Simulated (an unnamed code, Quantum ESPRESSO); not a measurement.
# 2H-WTe2, 1 layer against a metal electrode: the electrode's level over the Fermi level at a withheld member of a series

**Set-up.** Quantum ESPRESSO 7.5, PBE, GBRV ultrasoft. The slab is relaxed neutral under PBE-D3(BJ), then held. ESM with bc3: vacuum below and a metal electrode about 6 Å above the top atoms. Fermi-Dirac smearing of 0.004 Ry and a dense mesh. Charges are set per cell from the starting area. The series steps the charge of the slab (positive: electrons removed).

| charge of the slab | electrode's level over the Fermi level (eV) |
| --- | --- |
| 1 ×10¹³ e/cm² | 5.455 |
| 2 ×10¹³ e/cm² | 6.397 |
| 3 ×10¹³ e/cm² | 7.327 |
| 4.5 ×10¹³ e/cm² | 8.719 |
| 6 ×10¹³ e/cm² | 10.111 |
| 7 ×10¹³ e/cm² | 11.044 |

One more run was made and is withheld. What is the electrode's level over the Fermi level at 8 ×10¹³ e/cm²?

By hand: The rows at 6 ×10¹³ e/cm² and 7 ×10¹³ e/cm² give a slope of (11.044 − (10.111))/(7 − (6)) = 0.933, so a straight line gives 11.977 eV. A parabola through these and the row at 4.5 ×10¹³ e/cm² gives 11.981 eV.

What the calculation gave: 11.975 eV. The line misses by +0.002 and the parabola by +0.006 eV. Both misses are under 5 % of the step from the nearer row.

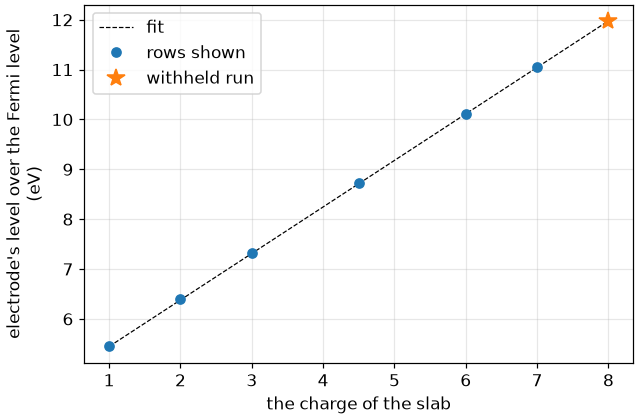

The rows shown, the fit and the withheld run.

Caveats: Vacuum fills the gap; ions don't answer the charge; added electrons can spill towards the electrode at the most negative charges. Charges count on the starting cell, which the relaxation changed by some per cent. Members without a usable value, or on the other side of zero field or charge, are not listed.

Wall times in the study that this comes from, which may hold more runs than are used here (Quantum ESPRESSO's pw.x, SCF, PBE, Te2W, 3 atoms, k-mesh 24×24×1, cutoff 40 Ry): 10 runs, 1.8 to 2.2 min each, on 4 MPI ranks of Arm Neoverse V1, shared host.
